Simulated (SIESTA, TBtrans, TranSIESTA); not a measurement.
# 11 atomic layers of GaP(001), P-terminated, between Al(100) leads (relaxed at zero bias, lead layers held): electron transport, part 3 of 4

Which level of theory is enough for the transmission of 11 atomic layers of GaP(001), P-terminated, between Al(100) leads (relaxed at zero bias, lead layers held)? The current runs along the third cell vector; the first and last atoms are layers of the leads.

SIESTA 5.4.2, TranSIESTA 5.4.2 and TBtrans 5.4.2; PBE, numerical atomic orbitals (DZP), PseudoDojo norm-conserving files converted to PSML; other levels are named step by step (the session's first sound run).

So far, conductance (G₀): step 5 (transmission at zero bias) 0.0160. Also open channels of the lead: step 5 3.17.

### 6. Self-consistent junction, 0 V, case periodic cell

This step: PBE, numerical atomic orbitals (DZP), PseudoDojo norm-conserving files converted to PSML; periodic run of the junction (SIESTA 5.4.2).

Changed here: periodic cell. A periodic run needs no contour and no self-energies in its cycle; at zero bias it agrees with the open one where the leads screen well.

DEV.fdf

```
SystemLabel DEV
NumberOfAtoms 37
NumberOfSpecies 3
%block ChemicalSpeciesLabel
  1 13 Al
  2 15 P
  3 31 Ga
%endblock ChemicalSpeciesLabel
LatticeConstant 1.0 Ang
%block LatticeVectors
  4.040000 0.000000 0.000000
  0.000000 4.040000 0.000000
  0.000000 0.000000 39.997954
%endblock LatticeVectors
AtomicCoordinatesFormat Ang
%block AtomicCoordinatesAndAtomicSpecies
  0.000000 0.000000 1.010000 1
  2.020000 2.020000 1.010000 1
  2.020000 0.000000 3.030000 1
  0.000000 2.020000 3.030000 1
  0.000000 0.000000 5.050000 1
  2.020000 2.020000 5.050000 1
  2.020000 0.000000 7.070000 1
  0.000000 2.020000 7.070000 1
  -0.000000 0.000000 8.914261 1
  2.020000 2.020000 9.038643 1
  2.020000 0.000000 10.812005 1
  -0.000000 2.020000 10.978195 1
  -0.000000 0.000000 12.475696 2
  2.020000 -0.000000 13.856612 3
  2.020002 2.020000 15.128993 2
  0.000009 2.020000 16.420241 3
  0.000000 0.000000 17.705553 2
  2.020000 0.000000 18.988736 3
  2.020000 2.020000 20.272406 2
  -0.000000 2.020000 21.557609 3
  -0.000000 0.000000 22.849570 2
  2.020000 -0.000000 24.122881 3
  2.020000 2.020000 25.506970 2
  2.020000 -0.000000 27.171450 1
  0.000000 2.020000 27.004243 1
  0.000000 0.000000 28.951788 1
  2.020000 2.020000 29.082556 1
  2.020000 0.000000 30.956140 1
  0.000000 2.020000 30.972472 1
  0.000000 0.000000 32.927954 1
  2.020000 2.020000 32.927954 1
  2.020000 0.000000 34.947954 1
  0.000000 2.020000 34.947954 1
  0.000000 0.000000 36.967954 1
  2.020000 2.020000 36.967954 1
  2.020000 0.000000 38.987954 1
  0.000000 2.020000 38.987954 1
%endblock AtomicCoordinatesAndAtomicSpecies
XC.Functional GGA
XC.Authors PBE
PAO.BasisSize DZP
PAO.EnergyShift 0.01 Ry
PAO.SplitNorm 0.15
Mesh.Cutoff 250 Ry
ElectronicTemperature 300 K
Spin non-polarized
MaxSCFIterations 200
SCF.MustConverge true
SCF.DM.Tolerance 0.0001
SCF.H.Tolerance 0.001 eV
SCF.Mixer.Method Pulay
SCF.Mixer.Weight 0.05
SCF.Mixer.History 10
WriteMullikenPop 1
%block kgrid.MonkhorstPack
  6 0 0 0.0
  0 6 0 0.0
  0 0 2 0.0
%endblock kgrid.MonkhorstPack
%block TS.Elecs
  Left
  Right
%endblock TS.Elecs
%block TS.Elec.Left
  HS ELEC.TSHS
  DM-init bulk
  chemical-potential Left
  semi-inf-direction -A3
  electrode-position 1
  bulk true
  Eta 0.0001 eV
  Out-of-core true
  tbt.Out-of-core false
%endblock TS.Elec.Left
%block TS.Elec.Right
  HS ELEC.TSHS
  DM-init bulk
  chemical-potential Right
  semi-inf-direction +A3
  electrode-position end -1
  bulk true
  Eta 0.0001 eV
  Out-of-core true
  tbt.Out-of-core false
%endblock TS.Elec.Right
%block TS.ChemPots
  Left
  Right
%endblock TS.ChemPots
%block TS.ChemPot.Left
  mu V/2
  contour.eq
    begin
      C-Left
      T-Left
    end
%endblock TS.ChemPot.Left
%block TS.Contour.C-Left
  part circle
  from -40.0 eV + V/2 to -10 kT + V/2
  points 25
  method g-legendre
%endblock TS.Contour.C-Left
%block TS.Contour.T-Left
  part tail
  from prev to inf
  points 10
  method g-fermi
%endblock TS.Contour.T-Left
%block TS.ChemPot.Right
  mu -V/2
  contour.eq
    begin
      C-Right
      T-Right
    end
%endblock TS.ChemPot.Right
%block TS.Contour.C-Right
  part circle
  from -40.0 eV - V/2 to -10 kT - V/2
  points 25
  method g-legendre
%endblock TS.Contour.C-Right
%block TS.Contour.T-Right
  part tail
  from prev to inf
  points 10
  method g-fermi
%endblock TS.Contour.T-Right
TS.Elecs.Neglect.Principal true
TS.Contours.Eq.Pole 2.5 eV
%block TS.Contours.nEq
  neq
%endblock TS.Contours.nEq
%block TS.Contour.nEq.neq
  part line
  from -|V|/2 - 5 kT to |V|/2 + 5 kT
  delta 0.02 eV
  method mid-rule
%endblock TS.Contour.nEq.neq
Diag.ParallelOverK true
SaveElectrostaticPotential true
DM.UseSaveDM true
SolutionMethod diagon
TS.HS.Save true
```

Started as:

```bash
> OMP_NUM_THREADS=1 mpirun -n 4 siesta DEV.fdf > periodic.scf0.out
```

What it wrote:

```text
[...]
initatomlists: Number of atoms, orbitals, and projectors:     37   506   666
siesta: k-grid: Number of k-points = 46
Attempting to read DM from file... Failed...
InitMesh: MESH = 40 x 40 x 384 = 614400
[...]
iscf     Eharris(eV)        E_KS(eV)     FreeEng(eV)     dDmax    Ef(eV) dHmax(eV)
[...]
scf:   22   -13169.940415   -13169.940414   -13169.962374  0.000053 -4.233068  0.003256
   scf:   23   -13169.940418   -13169.940416   -13169.962376  0.000126 -4.232980  0.001971
   scf:   24   -13169.940417   -13169.940417   -13169.962377  0.000065 -4.232957  0.001151
   scf:   25   -13169.940417   -13169.940417   -13169.962377  0.000035 -4.232941  0.000816
[...]
SCF Convergence by DM+H criterion
max |DM_out - DM_in|         :     0.0000350810
max |H_out - H_in|      (eV) :     0.0008158457
SCF cycle converged after 25 iterations
siesta:         Total =  -13169.940417
siesta:         Fermi =      -4.232941
Job completed
```

Run time: 3.9 min. Hardware: 4 MPI ranks of Arm Neoverse V2, shared host; peak memory 1.8 GiB.

Counted from each run's Fermi level, the end layer's on-site energies lie 0.054 eV from those of the bulk electrode, a step that scatters a little.

### 7. Transmission at zero bias, case periodic cell

This step: PBE, numerical atomic orbitals (DZP), PseudoDojo norm-conserving files converted to PSML; Hamiltonian of the periodic cell between leads' self-energies (TBtrans 5.4.2).

TBT.fdf

```
TS.Voltage 0 eV
TBT.HS DEV.TSHS
%block TBT.k
  12 0 0 0.0
  0 12 0 0.0
  0 0 1 0.0
%endblock TBT.k
%block TBT.Contour.line
  from -0.62 eV to 0.62 eV
  delta 0.04 eV
  method mid-rule
%endblock TBT.Contour.line
TBT.T.Bulk true
TBT.DOS.Gf true
TBT.T.Eig 0
TBT.Elecs.Eta 0.0001 eV
%include DEV.fdf
```

Started as:

```bash
> OMP_NUM_THREADS=1 mpirun -n 4 tbtrans TBT.fdf > periodic.tbt0.out
```

What it wrote:

```text
[set-up: chosen lines alone; mixer, timer, moment and ruler lines and repeats of a warning are left out throughout]
                           *  WELCOME TO TBtrans  *
reinit: Reading from file TBT.fdf
reinit: System Label: DEV
tbt: Number of transport k-points = 74
tbt: Electronic temperature (reference)             =  300.0000 K
tbt: No applied bias
tbt:           >> Electrodes <<
tbt: >> Left
tbt:   Chemical shift                               =    0.000000 eV
tbt:   Electronic temperature                       =  300.000000 K
[...]
tbt:   Electronic temperature                       =  300.000000 K
tbt:   Electrode self-energy imaginary Eta          =  0.1000E-03 eV
ts:              >> TBtrans contour <<
 Left principal cell is perfect!
 Right principal cell is perfect!
Region (21): [A]-device
  [ 9 -- 29 ]
  [ 1 -- 8 ]
  [ 9 -- 14 ]
  [ 30 -- 37 ]
  [ 23 -- 29 ]
Region (4): [TRI] device region
tbt: [memory] sum of electrode and sparse: 25.393 MB
tbt: Estimated file size of DEV.TBT.nc: 4.463 MB
[...]
Currents (ensure entire Fermi function window):
Left -> Right, V [V] / I [A]:  0.00000     V /  0.00000     A
Left -> Right, V [V] / P [W]:  0.00000     V /  0.00000     W
```

Run time: 82 s. Hardware: 4 MPI ranks; peak memory 0.27 GiB.

One spin. The transmission by energy, zero at the Fermi level:

```csv
energy (eV),transmission
-0.600,0.00940
-0.520,0.00925
-0.440,0.00748
-0.400,0.00829
-0.320,0.00968
-0.240,0.0206
-0.160,0.0201
-0.120,0.0123
-0.040,0.0138
0.000,0.0166
0.040,0.0164
0.120,0.0217
0.160,0.0315
0.240,0.0246
0.320,0.0463
0.400,0.0528
0.440,0.0596
0.520,0.0834
0.600,0.101
```

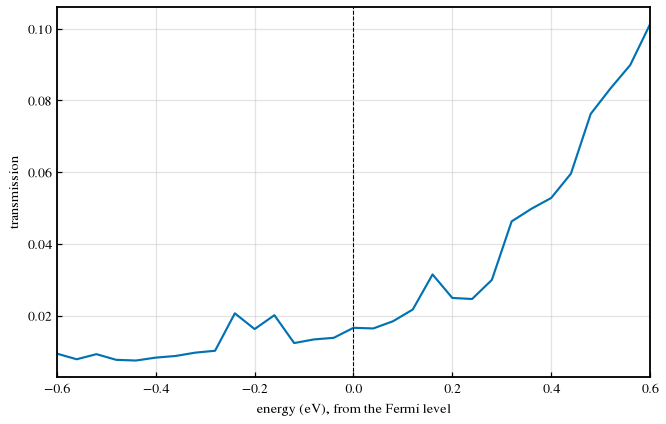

Transmission, plotted against energy.

The conductance is 0.0159 G0, within 0.5 % of that of the case PBE, DZP. Per area that is a resistance of 0.133 Ω µm².

### 8. The junction at zero bias, case basis SZP, periodic cell

This step: PBE, numerical atomic orbitals (SZP), PseudoDojo norm-conserving files converted to PSML; periodic run of the junction (SIESTA 5.4.2).

Changed here: basis SZP, periodic cell. A smaller basis is cheaper as a rule and a larger one more complete; the conductance shows what that is worth. The electrode was run again at this level first.

DEV.fdf, as its differences from that of step 6:

```diff
@@ -56,3 +56,3 @@
 XC.Authors PBE
-PAO.BasisSize DZP
+PAO.BasisSize SZP
 PAO.EnergyShift 0.01 Ry
```

Started as:

```bash
> OMP_NUM_THREADS=1 mpirun -n 4 siesta DEV.fdf > szp.scf0.out
```

What it wrote:

```text
[...]
initatomlists: Number of atoms, orbitals, and projectors:     37   358   666
siesta: k-grid: Number of k-points = 46
Attempting to read DM from file... Failed...
InitMesh: MESH = 40 x 40 x 384 = 614400
[...]
iscf     Eharris(eV)        E_KS(eV)     FreeEng(eV)     dDmax    Ef(eV) dHmax(eV)
[...]
scf:   20   -13160.127665   -13160.127661   -13160.149667  0.000073 -4.242759  0.002595
   scf:   21   -13160.127668   -13160.127665   -13160.149672  0.000137 -4.242815  0.002195
   scf:   22   -13160.127670   -13160.127668   -13160.149675  0.000115 -4.242790  0.001118
   scf:   23   -13160.127669   -13160.127668   -13160.149676  0.000075 -4.242746  0.000928
[...]
SCF Convergence by DM+H criterion
max |DM_out - DM_in|         :     0.0000749109
max |H_out - H_in|      (eV) :     0.0009281119
SCF cycle converged after 23 iterations
siesta:         Total =  -13160.127668
siesta:         Fermi =      -4.242746
Job completed
```

It took 2 min on 4 MPI ranks; peak memory 1.5 GiB.

Counted from each run's Fermi level, the end layer's on-site energies lie 0.053 eV from those of the bulk electrode, a step that scatters a little. The largest force on an atom between the electrode layers is 0.34 eV/Å.

### 9. Transmission at zero bias, case basis SZP, periodic cell

This step: PBE, numerical atomic orbitals (SZP), PseudoDojo norm-conserving files converted to PSML; Hamiltonian of the periodic cell between leads' self-energies (TBtrans 5.4.2).

TBT.fdf is that of step 7.

Started as:

```bash
> OMP_NUM_THREADS=1 mpirun -n 4 tbtrans TBT.fdf > szp.tbt0.out
```

What it wrote:

```text
[set-up: chosen lines alone; mixer, timer, moment and ruler lines and repeats of a warning are left out throughout]
                           *  WELCOME TO TBtrans  *
reinit: Reading from file TBT.fdf
reinit: System Label: DEV
tbt: Number of transport k-points = 74
tbt: Electronic temperature (reference)             =  300.0000 K
tbt: No applied bias
tbt:           >> Electrodes <<
tbt: >> Left
tbt:   Chemical shift                               =    0.000000 eV
tbt:   Electronic temperature                       =  300.000000 K
[...]
tbt:   Electronic temperature                       =  300.000000 K
tbt:   Electrode self-energy imaginary Eta          =  0.1000E-03 eV
ts:              >> TBtrans contour <<
 Left principal cell is perfect!
 Right principal cell is perfect!
Region (21): [A]-device
  [ 9 -- 29 ]
  [ 1 -- 8 ]
  [ 9 -- 14 ]
  [ 30 -- 37 ]
  [ 23 -- 29 ]
Region (4): [TRI] device region
tbt: [memory] sum of electrode and sparse: 15.417 MB
tbt: Estimated file size of DEV.TBT.nc: 3.167 MB
[...]
Currents (ensure entire Fermi function window):
Left -> Right, V [V] / I [A]:  0.00000     V /  0.00000     A
Left -> Right, V [V] / P [W]:  0.00000     V /  0.00000     W
```

Wall time 31 s (4 MPI ranks); peak memory 0.26 GiB.

One spin. Table of transmission by energy, zero at the Fermi level:

| energy (eV) | transmission |
| --- | --- |
| -0.600 | 0.0101 |
| -0.520 | 0.00645 |
| -0.400 | 0.00619 |
| -0.320 | 0.00726 |
| -0.240 | 0.00984 |
| -0.200 | 0.0222 |
| -0.120 | 0.0110 |
| -0.040 | 0.0120 |
| 0.000 | 0.0125 |
| 0.040 | 0.0131 |
| 0.120 | 0.0170 |
| 0.240 | 0.0224 |
| 0.320 | 0.0300 |
| 0.400 | 0.0475 |
| 0.480 | 0.0738 |
| 0.520 | 0.0660 |
| 0.600 | 0.0840 |

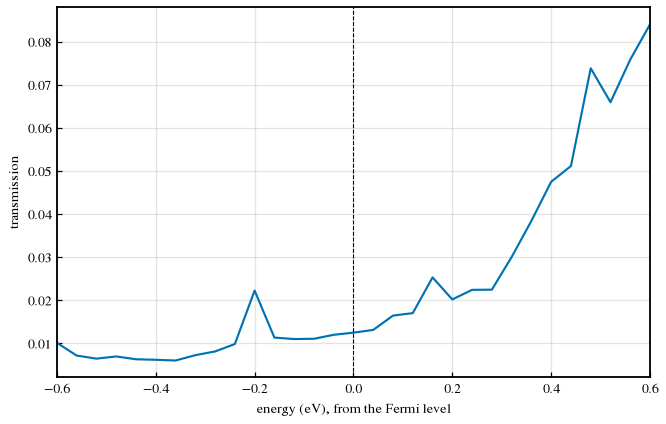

Transmission, plotted against energy.

The conductance is 0.0128 G0, 20 % under that of the case PBE, DZP. The thermopower is negative, since T(E) rises through the Fermi level. Per area that is a resistance of 0.165 Ω µm².

### 10. The junction at zero bias, case functional LDA, periodic cell

This step: LDA, numerical atomic orbitals (DZP), PseudoDojo norm-conserving files converted to PSML; periodic run of the junction (SIESTA 5.4.2).

Changed here: functional LDA, periodic cell. The functional moves the levels of the channel against the Fermi level. The electrode was run again at this level first.

DEV.fdf, as its differences from that of step 8:

```diff
@@ -54,5 +54,5 @@
 %endblock AtomicCoordinatesAndAtomicSpecies
-XC.Functional GGA
-XC.Authors PBE
-PAO.BasisSize SZP
+XC.Functional LDA
+XC.Authors PW92
+PAO.BasisSize DZP
 PAO.EnergyShift 0.01 Ry
```

Started as:

```bash
> OMP_NUM_THREADS=1 mpirun -n 4 siesta DEV.fdf > lda.scf0.out
```

What it wrote:

```text
[...]
initatomlists: Number of atoms, orbitals, and projectors:     37   506   666
siesta: k-grid: Number of k-points = 46
Attempting to read DM from file... Failed...
InitMesh: MESH = 40 x 40 x 384 = 614400
[...]
iscf     Eharris(eV)        E_KS(eV)     FreeEng(eV)     dDmax    Ef(eV) dHmax(eV)
[...]
scf:   22   -13191.857399   -13191.857399   -13191.881013  0.000054 -4.457359  0.003989
   scf:   23   -13191.857398   -13191.857398   -13191.881016  0.000128 -4.457360  0.002698
   scf:   24   -13191.857397   -13191.857398   -13191.881017  0.000073 -4.457392  0.001096
   scf:   25   -13191.857396   -13191.857397   -13191.881017  0.000052 -4.457414  0.000581
[...]
SCF Convergence by DM+H criterion
max |DM_out - DM_in|         :     0.0000519523
max |H_out - H_in|      (eV) :     0.0005805817
SCF cycle converged after 25 iterations
siesta:         Total =  -13191.857397
siesta:         Fermi =      -4.457414
Job completed
```

Wall time 3.9 min (4 MPI ranks); peak memory 1.8 GiB.

Counted from each run's Fermi level, the end layer's on-site energies lie 0.060 eV from those of the bulk electrode, a step that scatters a little.

### 11. Transmission at zero bias, case functional LDA, periodic cell

This step: LDA, numerical atomic orbitals (DZP), PseudoDojo norm-conserving files converted to PSML; Hamiltonian of the periodic cell between leads' self-energies (TBtrans 5.4.2).

TBT.fdf is that of step 9.

Started as:

```bash
> OMP_NUM_THREADS=1 mpirun -n 4 tbtrans TBT.fdf > lda.tbt0.out
```

What it wrote:

```text
[set-up: chosen lines alone; mixer, timer, moment and ruler lines and repeats of a warning are left out throughout]
                           *  WELCOME TO TBtrans  *
reinit: Reading from file TBT.fdf
reinit: System Label: DEV
tbt: Number of transport k-points = 74
tbt: Electronic temperature (reference)             =  300.0000 K
tbt: No applied bias
tbt:           >> Electrodes <<
tbt: >> Left
tbt:   Chemical shift                               =    0.000000 eV
tbt:   Electronic temperature                       =  300.000000 K
[...]
tbt:   Electronic temperature                       =  300.000000 K
tbt:   Electrode self-energy imaginary Eta          =  0.1000E-03 eV
ts:              >> TBtrans contour <<
 Left principal cell is perfect!
 Right principal cell is perfect!
Region (21): [A]-device
  [ 9 -- 29 ]
  [ 1 -- 8 ]
  [ 9 -- 14 ]
  [ 30 -- 37 ]
  [ 23 -- 29 ]
Region (4): [TRI] device region
tbt: [memory] sum of electrode and sparse: 25.367 MB
tbt: Estimated file size of DEV.TBT.nc: 4.463 MB
[...]
Currents (ensure entire Fermi function window):
Left -> Right, V [V] / I [A]:  0.00000     V /  0.00000     A
Left -> Right, V [V] / P [W]:  0.00000     V /  0.00000     W
```

Elapsed: 84 s, on 4 MPI ranks; peak memory 0.29 GiB.

One spin. The transmission by energy, zero at the Fermi level:

| energy (eV) | transmission |
| --- | --- |
| -0.600 | 0.0135 |
| -0.480 | 0.0103 |
| -0.320 | 0.0128 |
| -0.240 | 0.0335 |
| -0.200 | 0.0179 |
| -0.080 | 0.0177 |
| 0.000 | 0.0205 |
| 0.080 | 0.0258 |
| 0.200 | 0.0304 |
| 0.320 | 0.0551 |
| 0.480 | 0.0939 |
| 0.600 | 0.121 |

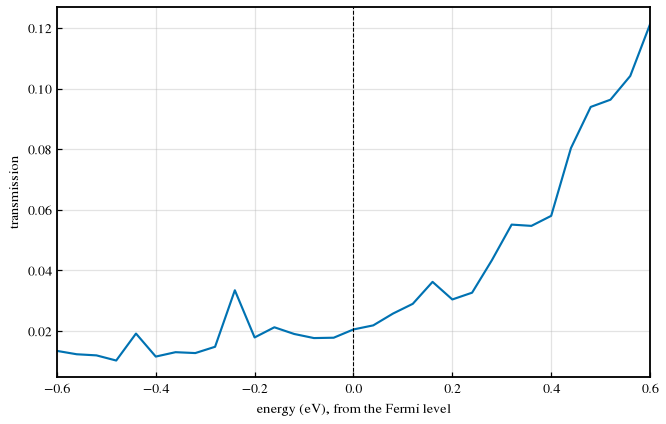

Transmission, plotted against energy.

The conductance is 0.0206 G0, 29 % over that of the case PBE, DZP. Per area that is a resistance of 0.102 Ω µm².

### 12. The junction at zero bias

This step: PBE, numerical atomic orbitals (DZP), PseudoDojo norm-conserving files converted to PSML; periodic run of the junction (SIESTA 5.4.2).

 The transverse mesh named in this case acts in the transmission step alone.

DEV.fdf, as its differences from that of step 10:

```diff
@@ -54,4 +54,4 @@
 %endblock AtomicCoordinatesAndAtomicSpecies
-XC.Functional LDA
-XC.Authors PW92
+XC.Functional GGA
+XC.Authors PBE
 PAO.BasisSize DZP
```

Started as:

```bash
> OMP_NUM_THREADS=1 mpirun -n 4 siesta DEV.fdf > dense.scf0.out
```

What it wrote:

```text
[...]
initatomlists: Number of atoms, orbitals, and projectors:     37   506   666
siesta: k-grid: Number of k-points = 46
Attempting to read DM from file... Failed...
InitMesh: MESH = 40 x 40 x 384 = 614400
[...]
iscf     Eharris(eV)        E_KS(eV)     FreeEng(eV)     dDmax    Ef(eV) dHmax(eV)
[...]
scf:   22   -13169.940415   -13169.940414   -13169.962374  0.000053 -4.233068  0.003256
   scf:   23   -13169.940418   -13169.940416   -13169.962376  0.000126 -4.232980  0.001971
   scf:   24   -13169.940417   -13169.940417   -13169.962377  0.000065 -4.232957  0.001151
   scf:   25   -13169.940417   -13169.940417   -13169.962377  0.000035 -4.232941  0.000816
[...]
SCF Convergence by DM+H criterion
max |DM_out - DM_in|         :     0.0000350810
max |H_out - H_in|      (eV) :     0.0008158457
SCF cycle converged after 25 iterations
siesta:         Total =  -13169.940417
siesta:         Fermi =      -4.232941
Job completed
```

Elapsed: 4.2 min, on 4 MPI ranks; peak memory 1.8 GiB.

Counted from each run's Fermi level, the end layer's on-site energies lie 0.054 eV from those of the bulk electrode, a step that scatters a little.

(Part 3 of 4 ends here.)

[Logs are printed without paths, hosts, clocks, repeated set-up lines and the standing remarks that a program may print on its own settings, such as how far it seeks lower states.]

[Hosts, paths, dates, database ids (printed as entryN), source tags and the programs' standing remarks are cut or masked in the printed files.]

[The hand estimate by Mott's formula is printed only where it lies within 25 % of the full integral.]
